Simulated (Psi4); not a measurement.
**Run report: CH$_{5}$Al, single-point calculation**

CH$_{5}$Al, computed with MP2.5/def2-SVPD, RHF, ZORA (Psi4 1.11).

The geometry comes from this level: PBE0-D4/def2-TZVP.

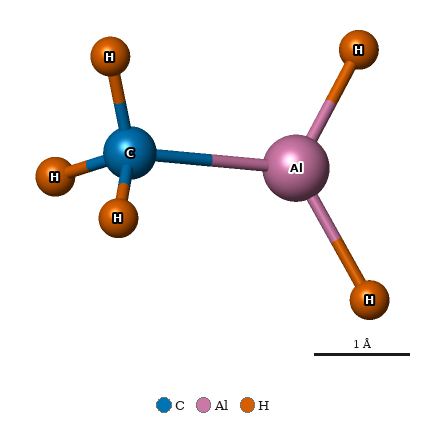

The input geometry (ball-and-stick view, seen at a tilt). Sticks mark near contacts. Bond lengths as drawn: Al–C 1.95 Å, Al–H 1.59 Å and C–H 1.09 to 1.10 Å.

## The input (job.json)
```
{
  "schema_name": "qcschema_input",
  "schema_version": 1,
  "molecule": {
    "schema_name": "qcschema_molecule",
    "schema_version": 2,
    "symbols": ["C", "Al", "H", "H", "H", "H", "H"],
    "geometry": [-0.84754217, -1.31449349, -0.67179764, 1.06372684, 1.47077384, 0.80256669, -2.00896784, -2.30470998, 0.71960771, -2.14370532, -0.57901208, -2.11309175, 0.36547303, -2.69380459, -1.61684967, 0.03023562, 2.92775268, 3.21895948, 3.65624211, 2.36518122, -0.42594427],
    "molecular_charge": 0,
    "molecular_multiplicity": 1,
    "fix_symmetry": "c1"
  },
  "driver": "energy",
  "model": {
    "method": "mp2.5",
    "basis": "def2-SVPD"
  },
  "keywords": {
    "scf_type": "pk",
    "freeze_core": true,
    "mp_type": "df",
    "relativistic": "zora"
  }
}
```

Machine: 1 thread of Intel Xeon @ 2.90GHz (Ice Lake), 64 GiB of memory available, shared host.

Launch command:
```bash
psi4 --qcschema job.json -n 1 --memory 1600MB
```

## What the program printed
```
Psi4 1.11 release

Relativistic analytic gradients are not implemented yet, re-routing to finite differences.

   => Loading Basis Set <=

    Name: DEF2-SVPD
    Role: ORBITAL
    Keyword: BASIS

         ---------------------------------------------------------
                                   SCF
                              RHF Reference
                        1 Threads,   1525 MiB Core
         ---------------------------------------------------------

  ==> Geometry <==

    Molecular point group: c1
    Full point group: C1

    Geometry (in Bohr), charge = 0, multiplicity = 1:

       Center              X                  Y                   Z               Mass
    ------------   -----------------  -----------------  -----------------  -----------------
         C           -1.266185792734    -1.851127822030    -0.975607084099    12.000000000000
         AL           0.645083217266     0.934139507970     0.498757245901    26.981538530000
         H           -2.427611462734    -2.841344312030     0.415798265901     1.007825032230
         H           -2.562348942734    -1.115646412030    -2.416901194099     1.007825032230
         H           -0.053170592734    -3.230438922030    -1.920659114099     1.007825032230
         H           -0.388408002734     2.391118347970     2.915150035901     1.007825032230
         H            3.237598487266     1.828546887970    -0.729753714099     1.007825032230

  Running in c1 symmetry.

  Rotational constants: A =      2.44107  B =      0.36416  C =      0.33641 [cm^-1]
  Rotational constants: A =  73181.29128  B =  10917.11040  C =  10085.32003 [MHz]
  Nuclear repulsion =   50.618451735648492

  Charge       = 0
  Multiplicity = 1
  Electrons    = 24
  Nalpha       = 12
  Nbeta        = 12

  ==> Algorithm <==

  SCF Algorithm Type is PK.
  DIIS enabled.
  MOM disabled.
  Fractional occupation disabled.
  Guess Type is SAD.
  Energy threshold   = 1.00e-08
  Density threshold  = 1.00e-08
  Integral threshold = 1.00e-12

  ==> Primary Basis <==

  Basis Set: DEF2-SVPD
    Blend: DEF2-SVPD
    Number of shells: 38
    Number of basis functions: 84
    Number of Cartesian functions: 88
    Spherical Harmonics?: true
    Max angular momentum: 2

  ==> Integral Setup <==

  Using in-core PK algorithm.
   Calculation information:
      Number of atoms:                   7
      Number of AO shells:              38
      Number of primitives:             64
      Number of atomic orbitals:        88
      Number of basis functions:        84

      Integral cutoff                 1.00e-12
      Number of threads:                 1

  Performing in-core PK
  Using 12748470 doubles for integral storage.
  We computed 273661 shell quartets total.
  Whereas there are 274911 unique shell quartets.

  ==> DiskJK: Disk-Based J/K Matrices <==

    J tasked:                  Yes
    K tasked:                  Yes
    wK tasked:                  No
    Memory [MiB]:             1144
    Schwarz Cutoff:          1E-12

 OEINTS: Using relativistic (ZORA) kinetic integrals.

        ____  ____  ___  ___
       /_  / / __ \/ _ \/ _ |
        / /_/ /_/ / , _/ __ |
       /___/\____/_/|_/_/ |_|
      ========================

  ==> ZORA Details <==
    Total number of grid points: 1716855
    Total number of batches: 11199
    Using 1 thread(s)

  Minimum eigenvalue in the overlap matrix is 6.1386198751E-04.
  Reciprocal condition number of the overlap matrix is 7.8336424559E-05.
    Using symmetric orthogonalization.

  ==> Pre-Iterations <==

  SCF Guess: Superposition of Atomic Densities via on-the-fly atomic UHF (no occupation information).

   -------------------------
    Irrep   Nso     Nmo
   -------------------------
     A         84      84
   -------------------------
    Total      84      84
   -------------------------

  ==> Iterations <==

                        Total Energy        Delta E     RMS |[F,P]|

   @RHF iter SAD:  -282.45178725649151   -2.82452e+02   0.00000e+00
   @RHF iter   1:  -283.18320904816051   -7.31422e-01   4.09299e-03 ADIIS/DIIS
   @RHF iter   2:  -283.24114724467853   -5.79382e-02   1.82677e-03 ADIIS/DIIS
   @RHF iter   3:  -283.25414519186626   -1.29979e-02   2.76314e-04 ADIIS/DIIS
   @RHF iter   4:  -283.25489184852376   -7.46657e-04   4.38938e-05 DIIS
   @RHF iter   5:  -283.25491223553064   -2.03870e-05   7.91569e-06 DIIS
   @RHF iter   6:  -283.25491301413905   -7.78608e-07   1.57995e-06 DIIS
   @RHF iter   7:  -283.25491304621266   -3.20736e-08   2.69274e-07 DIIS
   @RHF iter   8:  -283.25491304724977   -1.03711e-09   6.27340e-08 DIIS
   @RHF iter   9:  -283.25491304731474   -6.49720e-11   1.32544e-08 DIIS
   @RHF iter  10:  -283.25491304731815   -3.41061e-12   2.77219e-09 DIIS
  Energy and wave function converged.

  ==> Post-Iterations <==

    Orbital Energies [Eh]
    ---------------------

    Doubly Occupied:

       1A    -58.711095     2A    -11.210619     3A     -4.900849
       4A     -3.201900     5A     -3.198171     6A     -3.197944
       7A     -0.913291     8A     -0.547513     9A     -0.545875
      10A     -0.540696    11A     -0.419312    12A     -0.411261

    Virtual:

      13A      0.053922    14A      0.060127    15A      0.104162
      16A      0.124354    17A      0.138797    18A      0.154586
      19A      0.158163    20A      0.165146    21A      0.200248
      22A      0.222312    23A      0.225331    24A      0.250717
      25A      0.271034    26A      0.289525    27A      0.292798
      28A      0.300217    29A      0.319476    30A      0.358698
      31A      0.359787    32A      0.382672    33A      0.406003
      34A      0.418646    35A      0.433320    36A      0.440041
      37A      0.448054    38A      0.460676    39A      0.480889
      40A      0.481327    41A      0.491171    42A      0.515029
      43A      0.541004    44A      0.550507    45A      0.576758
      46A      0.582833    47A      0.606353    48A      0.649081
      49A      0.764679    50A      0.809495    51A      0.819395
      52A      0.872440    53A      0.910962    54A      0.914940
      55A      0.925598    56A      1.058752    57A      1.091164
      58A      1.127206    59A      1.185510    60A      1.230347
      61A      1.240478    62A      1.273047    63A      1.291722
      64A      1.348936    65A      1.798093    66A      1.800958
      67A      1.948046    68A      1.989038    69A      2.003562
      70A      2.042482    71A      2.088229    72A      2.155232
      73A      2.180488    74A      2.232115    75A      2.308626
      76A      2.316693    77A      2.350045    78A      2.515330
      79A      2.656170    80A      2.832056    81A      2.845384
      82A      3.107339    83A      3.441283    84A      3.445433

    Final Occupation by Irrep:
              A
    DOCC [    12 ]
    NA   [    12 ]
    NB   [    12 ]

  @RHF Final Energy:  -283.25491304731815

   => Energetics <=

    Nuclear Repulsion Energy =             50.6184517356484918
    One-Electron Energy =                -492.1496763999789437
    Two-Electron Energy =                 158.2763116170123112
    Total Energy =                       -283.2549130473181549

Computation Completed

Properties will be evaluated at   0.000000,   0.000000,   0.000000 [a0]

Properties computed using the SCF density matrix

 Multipole Moments:

 ------------------------------------------------------------------------------------
     Multipole            Electronic (a.u.)      Nuclear  (a.u.)        Total (a.u.)
 ------------------------------------------------------------------------------------

 L = 1.  Multiply by 2.5417464519 to convert [e a0] to [Debye]
 Dipole X            :          1.2725658           -1.4049734           -0.1324076
 Dipole Y            :          1.7230869           -1.9307177           -0.2076308
 Dipole Z            :          1.0066452           -1.1061640           -0.0995189
 Magnitude           :                                                    0.2656056

 ------------------------------------------------------------------------------------

	total time  =         22 seconds =       0.37 minutes
  Constructing Basis Sets for DFOCC...

   => Loading Basis Set <=

    Name: (DEF2-SVPD AUX)
    Role: JKFIT
    Keyword: DF_BASIS_SCF

   => Loading Basis Set <=

    Name: (DEF2-SVPD AUX)
    Role: RIFIT
    Keyword: DF_BASIS_CC

  Module DFOCC Options:
  ----------------------------------------------------------------------------
  ACTIVE                        => (empty)
  BASIS_RELATIVISTIC            => (empty)
  BENCH                         => (empty)
  CC_DIIS_MAX_VECS              => (empty)
  CC_DIIS_MIN_VECS              => (empty)
  CC_LAMBDA                     => (empty)
  CC_MAXITER                    => (empty)
  CC_TYPE                       => (empty)
  CHOLESKY                      => FALSE           !
  CHOLESKY_TOLERANCE            => (empty)
  CI_TYPE                       => (empty)
  COMPUT_S2                     => (empty)
  CUBEPROP_BASIS_FUNCTIONS      => (empty)
  CUBEPROP_FILEPATH             => (empty)
  CUBEPROP_ISOCONTOUR_THRESHOLD => (empty)
  CUBEPROP_ORBITALS             => (empty)
  CUBEPROP_TASKS                => (empty)
  CUBIC_BASIS_TOLERANCE         => (empty)
  CUBIC_BLOCK_MAX_POINTS        => (empty)
  CUBIC_GRID_OVERAGE            => (empty)
  CUBIC_GRID_SPACING            => (empty)
  CUTOFF                        => (empty)
  DDX                           => (empty)
  DEBUG                         => (empty)
  DERTYPE                       => (empty)
  DF_BASIS_CC                   => (empty)
  DIE_IF_NOT_CONVERGED          => (empty)
  DKH_ORDER                     => (empty)
  DOCC                          => (empty)
  DO_DIIS                       => (empty)
  DO_LEVEL_SHIFT                => (empty)
  DO_SCS                        => FALSE           !
  DO_SOS                        => FALSE           !
  E3_SCALE                      => (empty)
  EKT_IP                        => (empty)
  EXTERNAL_POTENTIAL_SYMMETRY   => (empty)
  E_CONVERGENCE                 => 1e-06           !
  FREEZE_CORE                   => 1               !
  FREEZE_CORE_POLICY            => (empty)
  FROZEN_DOCC                   => (empty)
  FROZEN_UOCC                   => (empty)
  HESS_TYPE                     => (empty)
  INTEGRAL_CUTOFF               => (empty)
  INTEGRAL_PACKAGE              => (empty)
  LEVEL_SHIFT                   => (empty)
  LINEQ_SOLVER                  => (empty)
  LITERAL_CFOUR                 => (empty)
  LS_THC_BASIS_TOLERANCE        => (empty)
  LS_THC_DF                     => (empty)
  LS_THC_PRUNING_SCHEME         => (empty)
  LS_THC_RADIAL_POINTS          => (empty)
  LS_THC_SPHERICAL_POINTS       => (empty)
  LS_THC_S_EPSILON              => (empty)
  LS_THC_WEIGHTS_TOLERANCE      => (empty)
  MAT_NUM_COLUMN_PRINT          => (empty)
  MAX_MOGRAD_CONVERGENCE        => (empty)
  MAX_RADIAL_MOMENT             => (empty)
  MBIS_D_CONVERGENCE            => (empty)
  MBIS_MAXITER                  => (empty)
  MBIS_PRUNING_SCHEME           => (empty)
  MBIS_RADIAL_POINTS            => (empty)
  MBIS_SPHERICAL_POINTS         => (empty)
  MOLDEN_WITH_VIRTUAL           => (empty)
  MOLDEN_WRITE                  => (empty)
  MO_DIIS_NUM_VECS              => (empty)
  MO_MAXITER                    => (empty)
  MO_STEP_MAX                   => (empty)
  MP2_AMP_TYPE                  => (empty)
  MP2_OS_SCALE                  => (empty)
  MP2_SOS_SCALE                 => (empty)
  MP2_SOS_SCALE2                => (empty)
  MP2_SS_SCALE                  => (empty)
  MP2_TYPE                      => (empty)
  MP_TYPE                       => DF              !
  NAT_ORBS                      => FALSE           !
  NUM_FROZEN_DOCC               => (empty)
  NUM_FROZEN_UOCC               => (empty)
  NUM_GPUS                      => (empty)
  OCC_ORBS_PRINT                => (empty)
  OEPROP                        => (empty)
  OO_SCALE                      => (empty)
  OPT_METHOD                    => (empty)
  ORBITAL_OPTIMIZER_PACKAGE     => (empty)
  ORB_OPT                       => FALSE           !
  ORB_RESP_SOLVER               => (empty)
  ORTH_TYPE                     => (empty)
  PARENT_SYMMETRY               => (empty)
  PCG_BETA_TYPE                 => (empty)
  PCG_CONVERGENCE               => (empty)
  PCG_MAXITER                   => (empty)
  PCM                           => (empty)
  PE                            => (empty)
  PPL_TYPE                      => (empty)
  PRINT                         => (empty)
  PRINT_NOONS                   => (empty)
  PROPERTIES                    => (empty)
  PROPERTIES_ORIGIN             => (empty)
  PUREAM                        => (empty)
  QCHF                          => (empty)
  QC_MODULE                     => (empty)
  RAS1                          => (empty)
  RAS2                          => (empty)
  RAS3                          => (empty)
  RAS4                          => (empty)
  READ_SCF_3INDEX               => (empty)
  REGULARIZATION                => (empty)
  REG_PARAM                     => (empty)
  RELATIVISTIC                  => ZORA            !
  REMP_A                        => (empty)
  RESTRICTED_DOCC               => (empty)
  RESTRICTED_UOCC               => (empty)
  RMS_MOGRAD_CONVERGENCE        => (empty)
  R_CONVERGENCE                 => (empty)
  SCF_TYPE                      => PK              !
  SCREENING                     => (empty)
  SCS_TYPE                      => (empty)
  SOCC                          => (empty)
  SOS_TYPE                      => (empty)
  TRIPLES_IABC_TYPE             => (empty)
  WFN                           => (empty)
  WFN_TYPE                      => DF-OMP2.5       !
  WRITER_FILE_LABEL             => (empty)
  ZORA_BASIS_TOLERANCE          => (empty)
  ZORA_NR_DEBUG                 => (empty)
  ZORA_PRUNING_SCHEME           => (empty)
  ZORA_RADIAL_POINTS            => (empty)
  ZORA_SPHERICAL_POINTS         => (empty)

	For this residual convergence, default PCG convergence is:     1.00e-07
	For this energy convergence, default residual convergence is:     3.16e-07

 ==============================================================================
 ==============================================================================
 ==============================================================================

                    DF-MP2.5

 ==============================================================================
 ==============================================================================
 ==============================================================================

	MO spaces...

	 FC   OCC   VIR   FV
	----------------------
	  6    6    72    0

	Number of basis functions in the DF-CC basis: 257

	Total memory requirement for DF+CC int:     16.78 MB

	Computing DF-MP2 energy ...
	=======================================================================
	Nuclear Repulsion Energy (a.u.)    :    50.61845173564849
	DF-HF Energy (a.u.)                :  -283.25491304731815
	REF Energy (a.u.)                  :  -283.25491304731815
	DF-MP2 Correlation Energy (a.u.)   :    -0.23047352880594
	DF-MP2 Total Energy (a.u.)         :  -283.48538657612409
	=======================================================================

	=======================================================================
	================ MP2.5 FINAL RESULTS ==================================
	=======================================================================
	Nuclear Repulsion Energy (a.u.)    :    50.61845173564849
	SCF Energy (a.u.)                  :  -283.25491304731815
	REF Energy (a.u.)                  :  -283.25491304731815
	DF-MP3 Correlation Energy (a.u.)   :    -0.26083259387093
	DF-MP3 Total Energy (a.u.)         :  -283.51574564118908
	DF-MP2.5 Correlation Energy (a.u.) :    -0.24565306133844
	DF-MP2.5 Total Energy (a.u.)       :  -283.50056610865659
	=======================================================================

	total time  =          1 seconds =       0.02 minutes

    Psi4 run time: 0:00:23.39
```

## File result.json
```
{
 "driver": "energy",
 "model": {
  "method": "mp2.5",
  "basis": "def2-SVPD"
 },
 "success": true,
 "return_result": -283.5005661086566,
 "properties": {
  "calcinfo_nbasis": 84,
  "calcinfo_nmo": 84,
  "calcinfo_nalpha": 12,
  "calcinfo_nbeta": 12,
  "calcinfo_natom": 7,
  "nuclear_repulsion_energy": 50.61845173564849,
  "return_energy": -283.5005661086566,
  "scf_one_electron_energy": -492.14967639997894,
  "scf_two_electron_energy": 158.2763116170123,
  "scf_dipole_moment": [-0.13240762511290272, -0.207630821901454, -0.09951886877548355],
  "scf_total_energy": -283.25491304731815,
  "scf_iterations": 10,
  "mp2_singles_energy": 0.0,
  "mp2_doubles_energy": -0.23047352880593053,
  "mp2_correlation_energy": -0.23047352880593053,
  "mp2_total_energy": -283.4853865761241
 }
}
```

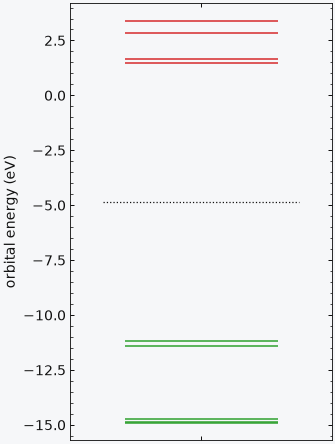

Orbital energies near the frontier (SCF reference); the dotted line parts filled from empty levels, and levels within 0.02 eV of each other stand side by side. Highest filled −11.19 eV, lowest empty 1.47 eV, 12.66 eV apart.

## Summary

- outcome: converged
- total energy: −283.500566 hartree
- SCF energy: −283.254913 hartree
- MP2 energy: −283.485387 hartree
- correlation energy: −0.245653 hartree
- basis functions: 84
- HOMO of the SCF reference: −11.19 eV
- LUMO of the SCF reference: 1.47 eV
- wall time: 25 s
- peak memory: 0.51 GiB
